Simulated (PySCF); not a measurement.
# Run report: RhF$_{3}$, frequency calculation

The run: frequency calculation of RhF$_{3}$, multiplicity 5. Method and program: UKS-based PBE0, Rh def2-SVP with ECP28, F def2-SVP; non-relativistic Hamiltonian with a scalar-relativistic core potential; density fitting (PySCF 2.14.0).

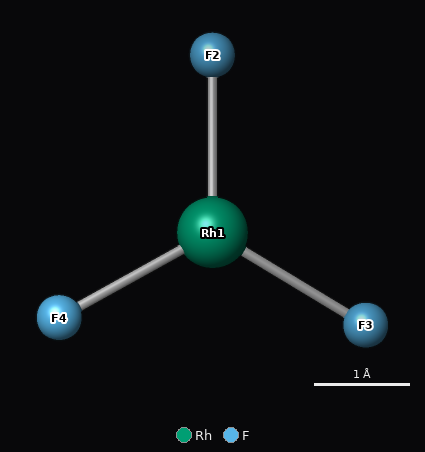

The input geometry (ball-and-stick view, seen at an oblique angle; atoms are numbered from 1 in the order of the input). Sticks mark near contacts.

## Input
```python
from pyscf import gto, scf, dft
mol = gto.M(atom='''
Rh    -0.000000     0.000000    -0.000000
F      0.000000     0.000000     1.889036
F      1.635954     0.000000    -0.944518
F     -1.635954     0.000000    -0.944518''',
    basis={'Rh': 'def2-SVP', 'F': 'def2-SVP'},
    ecp={'Rh': 'def2-SVP'},
    charge=0, spin=4)
mf = dft.UKS(mol, xc='PBE0')
mf.grids.atom_grid = (75, 302)
aux = {'Rh': 'def2-universal-JKFIT', 'F': 'def2-universal-JKFIT'}
mf = mf.density_fit(auxbasis=aux)
mf.conv_tol = 1e-09
mf.diis_space = 10
mf.max_cycle = 60
mf.verbose = 4
mf.kernel()
```

The script is an equivalent of the set-up of the self-consistent field. The run itself was carried out by a driver, which started from the orbitals of the step before it where there was one and computed the further properties.

Run on 2 threads of Arm Neoverse V1, 112 GiB of memory available, shared host.

Command:
```bash
OMP_NUM_THREADS=2 python axn.py task.json out
```

## Output
```
init E= -409.474369552766
  alpha nocc = 24  HOMO = -0.349378484978441  LUMO = -0.0285582656446195
  beta  nocc = 20  HOMO = -0.359307499651035  LUMO = -0.215499484467925
  HOMO = -0.349378484978  LUMO = -0.215499484468  gap/eV = 3.64303
cycle= 1 E= -409.47436955276  delta_E= 6.82e-12  |g|= 4.38e-06  |ddm|= 4.51e-06
  alpha nocc = 24  HOMO = -0.349378838122845  LUMO = -0.0285584822553275
  beta  nocc = 20  HOMO = -0.359308493688182  LUMO = -0.215500290902661
  HOMO = -0.349378838123  LUMO = -0.215500290903  gap/eV = 3.64302
Extra cycle  E= -409.474369552719  delta_E= 4.07e-11  |g|= 1.13e-05  |ddm|= 1.1e-05
converged SCF energy = -409.474369552719  <S^2> = 6.0113028  2S+1 = 5.0045191
```

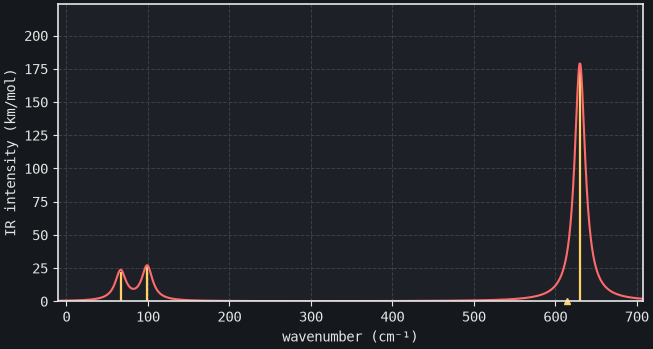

Harmonic infrared spectrum, unscaled: sticks (degenerate modes added up, dark ones marked on the axis) with a Lorentzian envelope of 16 cm⁻¹ full width, scaled to the tallest stick. 6 modes from 66 to 630 cm⁻¹, none imaginary. The strongest line is at 630 cm⁻¹ (179 km/mol). All modes, in cm⁻¹ (km/mol): 66 (11.1), 66 (11.1), 99 (26), 614 (0.0), 630 (89), 630 (89).

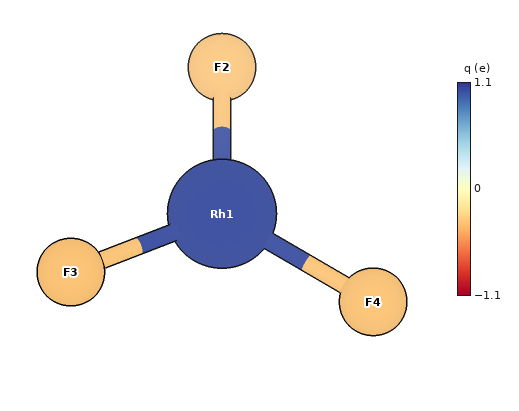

Mulliken charges, as the colour of each atom (ball-and-stick view, seen at a tilt; atoms are numbered from 1 in the order of the input). By element: Rh +1.02 and F −0.34 e.

## Key numbers

- outcome: converged
- total energy: −409.474370 hartree
- ⟨S²⟩: 6.011
- zero-point energy: 0.004799 hartree
- dipole moment: 0.00 D
- wavenumbers, lowest and highest: 66 and 630 cm⁻¹
- wall time: 23 s (CPU time 42 s)
- peak memory: 0.89 GiB
